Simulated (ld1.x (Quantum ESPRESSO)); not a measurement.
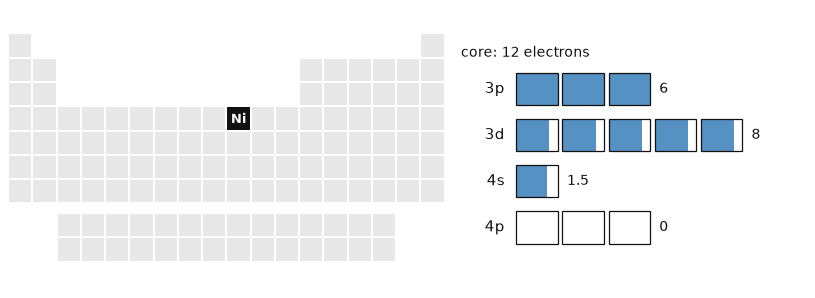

Left, the place of nickel in the periodic table; right, the valence shells of the reference configuration: a box for each of the 2l + 1 orbitals, shaded by the share of the shell that is filled, with the electron count at the right.

Pseudopotential generation for Ni (part 1 of 2)

System: nickel (Ni, Z = 28), core [Ne] 3s2, reference valence 3p6 3d8 4s1.5 4p0 (an ion of charge +0.5), valence charge 16.
Method: PAW potential, BP86, scalar-relativistic, made with ld1.x (Quantum ESPRESSO) 7.5.

Results in brief:

- outcome: generated, but the overlap operator is not positive, so unusable
- configuration tests: 1 of 7 tests not solved
- lowest eigenvalue of the overlap operator S in a Bessel basis (separate test): -0.018 (f channel); it is negative, so in a basis up to 400 Ry S is not positive definite
- largest excitation error among the tests solved: +88 meV (all-electron minus pseudo) for 3p5 3d8 4s2 4p0
- range over which the phases arctan(r u′/u) at the test radius agree within 0.05 rad (a looser test near the poles than one of phase shifts): s: up to about 4.8 Ry; p: up to about 4.7 Ry; d: over the whole range computed; f: over the whole range computed
- hardware: 1 CPU thread, shared host
- wall time: 2.4 s

Remarks:

The f channel couldn't be tested for ghost states or cutoffs, since the overlap operator isn't positive definite there.

Input:
```
 &input
   title='Ni', zed=28., rel=1, dft='BP', iswitch=3,
   config='[Ar] 3d8 4s1.5 4p0 4f-2',
   nld=4, rlderiv=2.45, eminld=-8.0, emaxld=5.0, deld=0.04
 /
 &inputp
   pseudotype=3, lpaw=.true., tm=.true., lloc=-1, rcloc=1.44,
   nlcc=.true., rcore=1.15,
   which_augfun='GAUSS', rmatch_augfun=1.64,
   file_pseudopw='Ni.UPF', file_wfcaegen='ae.wfc', file_wfcncgen='nc.wfc', file_beta='beta', file_chi='chi', file_wfcusgen='us.wfc'
 /
8
4S  1  0   1.50   0.00  1.72  2.26  0.0
4S  1  0   0.00   0.10  1.72  2.26  0.0
3P  2  1   6.00   0.00  1.58  1.72  0.0
4P  3  1   0.00   0.00  1.58  1.72  0.0
3D  3  2   8.00   0.00  1.72  1.84  0.0
3D  3  2   0.00   1.55  1.72  1.84  0.0
4F  4  3  -2.00  -0.10  1.64  2.20  0.0
4F  4  3  -2.00   1.85  1.64  2.20  0.0
 &test
   configts(1)='3p6 3d8 4s1.5 4p0'
 /
```

Input of the test run:
```
 &input
   title='Ni', zed=28., rel=1, dft='BP', iswitch=2,
   config='[Ar] 3d8 4s1.5 4p0 4f-2'
 /
 &test
   file_pseudo='Ni.UPF', nconf=8,
   configts(1)='3p6 3d8 4s1.5 4p0',
   configts(2)='3p6 3d8 4s2 4p0',
   configts(3)='3p6 3d8 4s1 4p0',
   configts(4)='3p6 3d8 4s0 4p0',
   configts(5)='3p6 3d8 4s1 4p1',
   configts(6)='3p5 3d8 4s2 4p0',
   configts(7)='3p6 3d7 4s2 4p1',
   configts(8)='3p6 3d8 4s0 4p1'
 /
```

Launched with:
```bash
ld1.x < Ni.in > Ni.out
```

Output:
```
     Program LD1 v.7.5
     --------------------------- All-electron run ----------------------------

     Ni
     scalar relativistic calculation

     atomic number is 28.00
     dft =BP   lsd =0 sic =0 latt =0  beta=0.20 tr2=1.0E-14
     Exchange-correlation= BP
                           (   1   1   1   1   0   0   0)
     mesh =1195 r(mesh) =  98.77016 a.u. xmin = -7.00 dx = 0.01250
     1 Ry =  13.60569312 eV, c = 137.03599908

     n l     nl                  e(Ry)          e(Ha)          e(eV)
     1 0     1S 1( 2.00)      -604.1115      -302.0558     -8219.3557
     2 0     2S 1( 2.00)       -72.5129       -36.2565      -986.5883
     2 1     2P 1( 6.00)       -62.4296       -31.2148      -849.3980
     3 0     3S 1( 2.00)        -8.4909        -4.2454      -115.5245
     3 1     3P 1( 6.00)        -5.5763        -2.7881       -75.8691
     3 2     3D 1( 8.00)        -0.9821        -0.4910       -13.3619
     4 0     4S 1( 1.50)        -0.6966        -0.3483        -9.4780
     4 1     4P 1( 0.00)        -0.3191        -0.1596        -4.3417

     final scf error:  5.7E-15 reached in  28 iterations

     Etot =   -3041.775397 Ry,   -1520.887699 Ha,  -41385.462603 eV

     Ekin =    3084.008167 Ry,    1542.004084 Ha,   41960.068709 eV
     Encl =   -7290.901906 Ry,   -3645.450953 Ha,  -99197.773917 eV
     Eh   =    1292.367864 Ry,     646.183932 Ha,   17583.560553 eV
     Exc  =    -127.249522 Ry,     -63.624761 Ha,   -1731.317948 eV

     normalization and overlap integrals

     s(1S/1S) =  1.000000  <r> =   0.0541  <r2> =    0.0039  r(max) =   0.0353
     s(2S/2S) =  1.000000  <r> =   0.2449  <r2> =    0.0708  r(max) =   0.2055
     s(2P/2P) =  1.000000  <r> =   0.2153  <r2> =    0.0569  r(max) =   0.1641
     s(3S/3S) =  1.000000  <r> =   0.7401  <r2> =    0.6329  r(max) =   0.6410
     s(3P/3P) =  1.000000  <r> =   0.7787  <r2> =    0.7164  r(max) =   0.6491
     s(3D/3D) =  1.000000  <r> =   1.0021  <r2> =    1.3508  r(max) =   0.6331
     s(4S/4S) =  1.000000  <r> =   2.6444  <r2> =    8.0774  r(max) =   2.1821
     s(4P/4P) =  1.000000  <r> =   3.5734  <r2> =   15.0215  r(max) =   2.8371

     ------------------------ End of All-electron run ------------------------

     --------------------- Generating PAW atomic setup --------------------

      Generating local potential from pseudized AE potential:
      Matching radius rcloc =   1.4400

      Local pseudo, rcloc= 1.445 Estimated cut-off energy=    11.70 Ry

      Computing core charge for nlcc:

       r > 1.15 : true rho core
       r < 1.15 : rho core = a sin(br)/r    a=   1.56  b=   2.34

      Integrated core pseudo-charge :   0.98
      Wfc-us  4S rcutus= 2.266  Estimated cut-off energy=     8.76 Ry
      Wfc-us  4S rcutus= 2.266  Estimated cut-off energy=    10.24 Ry
      Wfc-us  3P rcutus= 1.721  Estimated cut-off energy=    29.74 Ry
      Wfc-us  4P rcutus= 1.721  Estimated cut-off energy=    22.95 Ry
      Wfc-us  3D rcutus= 1.855  Estimated cut-off energy=    34.32 Ry
      Wfc-us  3D rcutus= 1.855  Estimated cut-off energy=    29.58 Ry
      Wfc-us  4F rcutus= 2.210  Estimated cut-off energy=    28.35 Ry
      Wfc-us  4F rcutus= 2.210  Estimated cut-off energy=    29.96 Ry

     Required augmentation: GAUSS   radius:    1.640000
     Message from routine us2paw:
     GAUSS augmentation functions are ususally harder than BESSEL; use BESSEL instead unless you have discontinuity in local potential

     Estimated PAW energy = -349.254673 Ryd

     The PAW screened D coefficients
     1.22071     1.12379     0.00000     0.00000     0.00000     0.00000
     0.00000     0.00000
     1.12379     1.03761     0.00000     0.00000     0.00000     0.00000
     0.00000     0.00000
     0.00000     0.00000    -5.03998    -0.45780     0.00000     0.00000
     0.00000     0.00000
     0.00000     0.00000    -0.45780     0.08016     0.00000     0.00000
     0.00000     0.00000
     0.00000     0.00000     0.00000     0.00000    -1.43866    -0.09846
     0.00000     0.00000
     0.00000     0.00000     0.00000     0.00000    -0.09846     0.38123
     0.00000     0.00000
     0.00000     0.00000     0.00000     0.00000     0.00000     0.00000
    -0.00378    -0.00815
     0.00000     0.00000     0.00000     0.00000     0.00000     0.00000
    -0.00815    -0.00637

     The PAW descreened D coefficients (US)
    -0.53987    -0.47194     0.00000     0.00000     0.00000     0.00000
     0.00000     0.00000
    -0.47194    -0.41164     0.00000     0.00000     0.00000     0.00000
     0.00000     0.00000
     0.00000     0.00000    -1.04479     0.30534     0.00000     0.00000
     0.00000     0.00000
     0.00000     0.00000     0.30534     0.09535     0.00000     0.00000
     0.00000     0.00000
     0.00000     0.00000     0.00000     0.00000     2.49061     1.78824
     0.00000     0.00000
     0.00000     0.00000     0.00000     0.00000     1.78824     0.95008
     0.00000     0.00000
     0.00000     0.00000     0.00000     0.00000     0.00000     0.00000
    -0.05334    -0.03861
     0.00000     0.00000     0.00000     0.00000     0.00000     0.00000
    -0.03861    -0.00404

     ------------------- End of pseudopotential generation -------------------

     --------------------------- All-electron run ----------------------------

     Ni
     scalar relativistic calculation

     atomic number is 28.00
     dft = SLA  PZ   B88  P86   lsd =0 sic =0 latt =0  beta=0.20 tr2=1.0E-14
     Exchange-correlation=  SLA  PZ   B88  P86
                           (   1   1   1   1   0   0   0)
     mesh =1195 r(mesh) =  98.77016 a.u. xmin = -7.00 dx = 0.01250
     1 Ry =  13.60569312 eV, c = 137.03599908

     n l     nl                  e(Ry)          e(Ha)          e(eV)
     1 0     1S 1( 2.00)      -604.1115      -302.0558     -8219.3557
     2 0     2S 1( 2.00)       -72.5129       -36.2565      -986.5883
     2 1     2P 1( 6.00)       -62.4296       -31.2148      -849.3980
     3 0     3S 1( 2.00)        -8.4909        -4.2454      -115.5245
     3 1     3P 1( 6.00)        -5.5763        -2.7881       -75.8691
     3 2     3D 1( 8.00)        -0.9821        -0.4910       -13.3619
     4 0     4S 1( 1.50)        -0.6966        -0.3483        -9.4780
     4 1     4P 1( 0.00)        -0.3191        -0.1596        -4.3417

     final scf error:  5.7E-15 reached in  28 iterations

     Etot =   -3041.775397 Ry,   -1520.887699 Ha,  -41385.462603 eV

     Ekin =    3084.008167 Ry,    1542.004084 Ha,   41960.068709 eV
     Encl =   -7290.901906 Ry,   -3645.450953 Ha,  -99197.773917 eV
     Eh   =    1292.367864 Ry,     646.183932 Ha,   17583.560553 eV
     Exc  =    -127.249522 Ry,     -63.624761 Ha,   -1731.317948 eV

     normalization and overlap integrals

     s(1S/1S) =  1.000000  <r> =   0.0541  <r2> =    0.0039  r(max) =   0.0353
     s(2S/2S) =  1.000000  <r> =   0.2449  <r2> =    0.0708  r(max) =   0.2055
     s(2P/2P) =  1.000000  <r> =   0.2153  <r2> =    0.0569  r(max) =   0.1641
     s(3S/3S) =  1.000000  <r> =   0.7401  <r2> =    0.6329  r(max) =   0.6410
     s(3P/3P) =  1.000000  <r> =   0.7787  <r2> =    0.7164  r(max) =   0.6491
     s(3D/3D) =  1.000000  <r> =   1.0021  <r2> =    1.3508  r(max) =   0.6331
     s(4S/4S) =  1.000000  <r> =   2.6444  <r2> =    8.0774  r(max) =   2.1821
     s(4P/4P) =  1.000000  <r> =   3.5734  <r2> =   15.0215  r(max) =   2.8371

     ------------------------ End of All-electron run ------------------------

     Computing logarithmic derivative in   2.45730
     Computing logarithmic derivative in   2.45730
     Computing the partial wave expansion
     R is outside the sphere for l=    0 j= 0.00
     R is outside the sphere for l=    0 j= 0.00
     R is outside the sphere for l=    1 j= 0.00
     R is outside the sphere for l=    1 j= 0.00
     R is outside the sphere for l=    2 j= 0.00
     R is outside the sphere for l=    2 j= 0.00
     R is outside the sphere for l=    3 j= 0.00
     R is outside the sphere for l=    3 j= 0.00

     ---------------------- Testing the pseudopotential ----------------------

     Ni
     scalar relativistic calculation

     atomic number is 28.00   valence charge is 16.00
     dft = SLA  PZ   B88  P86   lsd =0 sic =0 latt =0  beta=0.20 tr2=1.0E-14
     mesh =1195 r(mesh) =  98.77016 xmin = -7.00 dx = 0.01250

     n l     nl             e AE (Ry)        e PS (Ry)    De AE-PS (Ry)
     2 1     3P   1( 6.00)       -5.57627       -5.57627        0.00000
     3 2     3D   1( 8.00)       -0.98208       -0.98208        0.00000
     1 0     4S   1( 1.50)       -0.69662       -0.69662        0.00000
     3 1     4P   1( 0.00)       -0.31911       -0.31910       -0.00000

     eps = 1.8E-15  iter =  4

     Etot =   -3041.775397 Ry,   -1520.887699 Ha,  -41385.462603 eV
     Etotps =  -349.254677 Ry,    -174.627338 Ha,   -4751.851956 eV

     Ekin =     316.434336 Ry,     158.217168 Ha,    4305.308466 eV
     Encl =    -759.271230 Ry,    -379.635615 Ha,  -10330.411355 eV
     Ehrt =     220.831738 Ry,     110.415869 Ha,    3004.568854 eV
     Ecxc =    -127.249520 Ry,     -63.624760 Ha,   -1731.317921 eV
     (Ecc =      -0.884084 Ry,      -0.442042 Ha,     -12.028579 eV)

     ---------------------- End of pseudopotential test ----------------------
```

Output of the test run (extracts):
```
     ---------------------- Testing the pseudopotential ----------------------

     Ni
     scalar relativistic calculation

     atomic number is 28.00   valence charge is 16.00
     dft =SLA  PZ   B88  P86   lsd =0 sic =0 latt =0  beta=0.20 tr2=1.0E-14
     mesh =1195 r(mesh) =  98.77016 xmin = -7.00 dx = 0.01250

     n l     nl             e AE (Ry)        e PS (Ry)    De AE-PS (Ry)
     2 1     3P   1( 6.00)       -5.57627       -5.57627        0.00000
     3 2     3D   1( 8.00)       -0.98208       -0.98208        0.00000
     1 0     4S   1( 1.50)       -0.69662       -0.69662        0.00000
     3 1     4P   1( 0.00)       -0.31911       -0.31910       -0.00000

     eps = 1.9E-15  iter =  4

     Etot =   -3041.775397 Ry,   -1520.887699 Ha,  -41385.462602 eV
     Etotps =  -349.254677 Ry,    -174.627338 Ha,   -4751.851956 eV

     Ekin =     316.434336 Ry,     158.217168 Ha,    4305.308466 eV
     Encl =    -759.271230 Ry,    -379.635615 Ha,  -10330.411355 eV
     Ehrt =     220.831738 Ry,     110.415869 Ha,    3004.568854 eV
     Ecxc =    -127.249520 Ry,     -63.624760 Ha,   -1731.317921 eV
     (Ecc =      -0.884084 Ry,      -0.442042 Ha,     -12.028579 eV)

     ---------------------- End of pseudopotential test ----------------------

     ---------------------- Testing the pseudopotential ----------------------

     Ni
     scalar relativistic calculation

     atomic number is 28.00   valence charge is 16.00
     dft =SLA  PZ   B88  P86   lsd =0 sic =0 latt =0  beta=0.20 tr2=1.0E-14
     mesh =1195 r(mesh) =  98.77016 xmin = -7.00 dx = 0.01250

     n l     nl             e AE (Ry)        e PS (Ry)    De AE-PS (Ry)
     2 1     3P   1( 6.00)       -5.25505       -5.25530        0.00025
     3 2     3D   1( 8.00)       -0.66297       -0.66312        0.00016
     1 0     4S   1( 2.00)       -0.42770       -0.42764       -0.00006
     3 1     4P   1( 0.00)       -0.09680       -0.09677       -0.00003

     eps = 4.7E-16  iter = 11

     Etot =   -3042.055559 Ry,   -1521.027780 Ha,  -41389.274404 eV
     Etotps =  -349.534856 Ry,    -174.767428 Ha,   -4755.663984 eV
     dEtot_ae =      -0.280162 Ry
     dEtot_ps =      -0.280179 Ry,   Delta E=       0.000017 Ry

     Ekin =     316.589966 Ry,     158.294983 Ha,    4307.425920 eV
     Encl =    -764.519571 Ry,    -382.259786 Ha,  -10401.818675 eV
     Ehrt =     225.840235 Ry,     112.920117 Ha,    3072.712927 eV
     Ecxc =    -127.445485 Ry,     -63.722742 Ha,   -1733.984156 eV
     (Ecc =      -0.884084 Ry,      -0.442042 Ha,     -12.028579 eV)

     ---------------------- End of pseudopotential test ----------------------

     ---------------------- Testing the pseudopotential ----------------------

     Ni
     scalar relativistic calculation

     atomic number is 28.00   valence charge is 16.00
     dft =SLA  PZ   B88  P86   lsd =0 sic =0 latt =0  beta=0.20 tr2=1.0E-14
     mesh =1195 r(mesh) =  98.77016 xmin = -7.00 dx = 0.01250

     n l     nl             e AE (Ry)        e PS (Ry)    De AE-PS (Ry)
     2 1     3P   1( 6.00)       -5.92715       -5.92663       -0.00053
     3 2     3D   1( 8.00)       -1.32969       -1.32934       -0.00036
     1 0     4S   1( 1.00)       -0.98381       -0.98400        0.00019
     3 1     4P   1( 0.00)       -0.56546       -0.56555        0.00009

     eps = 8.6E-15  iter = 11

     Etot =   -3041.355953 Ry,   -1520.677977 Ha,  -41379.755776 eV
     Etotps =  -348.835146 Ry,    -174.417573 Ha,   -4746.143954 eV
     dEtot_ae =       0.419444 Ry
     dEtot_ps =       0.419530 Ry,   Delta E=      -0.000086 Ry

     Ekin =     316.178983 Ry,     158.089491 Ha,    4301.834208 eV
     Encl =    -753.499018 Ry,    -376.749509 Ha,  -10251.876410 eV
     Ehrt =     215.527959 Ry,     107.763980 Ha,    2932.407272 eV
     Ecxc =    -127.043070 Ry,     -63.521535 Ha,   -1728.509024 eV
     (Ecc =      -0.884084 Ry,      -0.442042 Ha,     -12.028579 eV)

     ---------------------- End of pseudopotential test ----------------------

     ---------------------- Testing the pseudopotential ----------------------

     Ni
     scalar relativistic calculation

     atomic number is 28.00   valence charge is 16.00
     dft =SLA  PZ   B88  P86   lsd =0 sic =0 latt =0  beta=0.20 tr2=1.0E-14
     mesh =1195 r(mesh) =  98.77016 xmin = -7.00 dx = 0.01250

     n l     nl             e AE (Ry)        e PS (Ry)    De AE-PS (Ry)
     2 1     3P   1( 6.00)       -6.69924       -6.69604       -0.00320
     3 2     3D   1( 8.00)       -2.09104       -2.08872       -0.00232
     1 0     4S   1( 0.00)       -1.57995       -1.58168        0.00173
     3 1     4P   1( 0.00)       -1.08375       -1.08375        0.00000

     eps = 5.5E-15  iter = 15

     Etot =   -3040.073842 Ry,   -1520.036921 Ha,  -41362.311771 eV
     Etotps =  -347.552145 Ry,    -173.776073 Ha,   -4728.687829 eV
     dEtot_ae =       1.701555 Ry
     dEtot_ps =       1.702532 Ry,   Delta E=      -0.000977 Ry

     Ekin =     315.397201 Ry,     157.698600 Ha,    4291.197528 eV
     Encl =    -740.716625 Ry,    -370.358313 Ha,  -10077.963091 eV
     Ehrt =     204.405794 Ry,     102.202897 Ha,    2781.082511 eV
     Ecxc =    -126.638515 Ry,     -63.319258 Ha,   -1723.004777 eV
     (Ecc =      -0.884084 Ry,      -0.442042 Ha,     -12.028579 eV)

     ---------------------- End of pseudopotential test ----------------------

     ---------------------- Testing the pseudopotential ----------------------

     Ni
     scalar relativistic calculation

     atomic number is 28.00   valence charge is 16.00
     dft =SLA  PZ   B88  P86   lsd =0 sic =0 latt =0  beta=0.20 tr2=1.0E-14
     mesh =1195 r(mesh) =  98.77016 xmin = -7.00 dx = 0.01250

     n l     nl             e AE (Ry)        e PS (Ry)    De AE-PS (Ry)
     2 1     3P   1( 6.00)       -5.40047       -5.40024       -0.00023
     3 2     3D   1( 8.00)       -0.80442       -0.80431       -0.00012
     1 0     4S   1( 1.00)       -0.51851       -0.51851        0.00000
     3 1     4P   1( 1.00)       -0.16634       -0.16636        0.00002

     eps = 5.4E-15  iter = 11

     Etot =   -3041.714400 Ry,   -1520.857200 Ha,  -41384.632688 eV
     Etotps =  -349.193677 Ry,    -174.596838 Ha,   -4751.022007 eV
     dEtot_ae =       0.060998 Ry
     dEtot_ps =       0.061000 Ry,   Delta E=      -0.000003 Ry

     Ekin =     316.487194 Ry,     158.243597 Ha,    4306.027643 eV
     Encl =    -761.982259 Ry,    -380.991130 Ha,  -10367.296787 eV
     Ehrt =     223.630821 Ry,     111.815410 Ha,    3042.652323 eV
     Ecxc =    -127.329433 Ry,     -63.664716 Ha,   -1732.405185 eV
     (Ecc =      -0.884084 Ry,      -0.442042 Ha,     -12.028579 eV)

     ---------------------- End of pseudopotential test ----------------------

     ---------------------- Testing the pseudopotential ----------------------

     Ni
     scalar relativistic calculation

     atomic number is 28.00   valence charge is 16.00
     dft =SLA  PZ   B88  P86   lsd =0 sic =0 latt =0  beta=0.20 tr2=1.0E-14
     mesh =1195 r(mesh) =  98.77016 xmin = -7.00 dx = 0.01250

     n l     nl             e AE (Ry)        e PS (Ry)    De AE-PS (Ry)
     2 1     3P   1( 5.00)       -6.50084       -6.45178       -0.04906  !
     3 2     3D   1( 8.00)       -1.83328       -1.79006       -0.04322  !
     1 0     4S   1( 2.00)       -1.12407       -1.13059        0.00652  !
     3 1     4P   1( 0.00)       -0.65742       -0.65742        0.00000

     eps = 1.9E-15  iter = 22

     Etot =   -3036.202332 Ry,   -1518.101166 Ha,  -41309.637195 eV
     Etotps =  -343.688106 Ry,    -171.844053 Ha,   -4676.114906 eV
     dEtot_ae =       5.573065 Ry
     dEtot_ps =       5.566571 Ry,   Delta E=       0.006494 Ry

     Ekin =     309.359588 Ry,     154.679794 Ha,    4209.051612 eV
     Encl =    -735.536388 Ry,    -367.768194 Ha,  -10007.482374 eV
     Ehrt =     208.503681 Ry,     104.251841 Ha,    2836.837099 eV
     Ecxc =    -126.014987 Ry,     -63.007494 Ha,   -1714.521244 eV
     (Ecc =      -0.884084 Ry,      -0.442042 Ha,     -12.028579 eV)

     ---------------------- End of pseudopotential test ----------------------

     ---------------------- Testing the pseudopotential ----------------------

     Ni
     scalar relativistic calculation

     atomic number is 28.00   valence charge is 16.00
     dft =SLA  PZ   B88  P86   lsd =0 sic =0 latt =0  beta=0.20 tr2=1.0E-14
     mesh =1195 r(mesh) =  98.77016 xmin = -7.00 dx = 0.01250

     n l     nl             e AE (Ry)        e PS (Ry)    De AE-PS (Ry)
     2 1     3P   1( 6.00)       -5.84986       -6.40059        0.55073  !
     3 2     3D   1( 7.00)       -1.20038       -1.75285        0.55247  !
     1 0     4S   1( 2.00)       -0.60472       -1.12006        0.51535  !
     3 1     4P   1( 1.00)       -0.20186       -0.20186        0.00000

     eps = 2.4E-15  iter = 34

     Etot =   -3041.279708 Ry,   -1520.639854 Ha,  -41378.718404 eV
     Etotps =  -348.544881 Ry,    -174.272440 Ha,   -4742.194687 eV
     dEtot_ae =       0.495689 Ry
     dEtot_ps =       0.709796 Ry,   Delta E=      -0.214107 Ry

     Ekin =     315.169555 Ry,     157.584778 Ha,    4288.100254 eV
     Encl =    -746.471360 Ry,    -373.235680 Ha,  -10156.260252 eV
     Ehrt =     209.124985 Ry,     104.562493 Ha,    2845.290373 eV
     Ecxc =    -126.368061 Ry,     -63.184031 Ha,   -1719.325061 eV
     (Ecc =      -0.884084 Ry,      -0.442042 Ha,     -12.028579 eV)
```

(Continued in part 2.)
